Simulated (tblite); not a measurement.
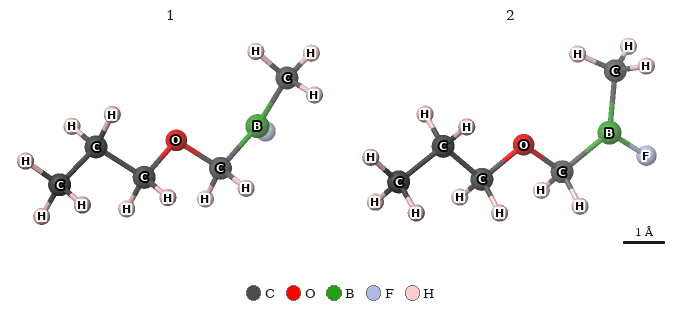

Two geometries of C5H12BFO, drawn at one scale. One is the start of a relaxation, the other its converged end. The picture is a ball-and-stick view, seen at a tilt.

These are results of tblite 0.8.0, GFN2-xTB geometry optimisation, gas phase, not measurements. 

> Which geometry has the lower energy?

Structure 2 is the relaxed one. After 140 geometry steps the energy has fallen by 12.2 kcal/mol. The F atom moves most after the best rigid fit: 1.46 Å. Largest moves by element: F 1.46 Å, H 0.76 Å, B 0.41 Å, C 0.38 Å, O 0.29 Å. Among the contacts that change: B–F 1.448 → 1.326 Å, C–H 1.131 → 1.091 Å, C–H 1.110 → 1.088 Å, B–C 1.590 → 1.571 Å. Bond angles that change, for instance: H–C–H 110.4° → 105.1°, C–B–F 120.8° → 115.7°, C–B–C 120.2° → 124.9°. Among other motions, groups turn about B–C by about 60°, B–C by about 40°. Cost: 1.4 s on 1 thread of Arm Neoverse N1, with other jobs on the host.
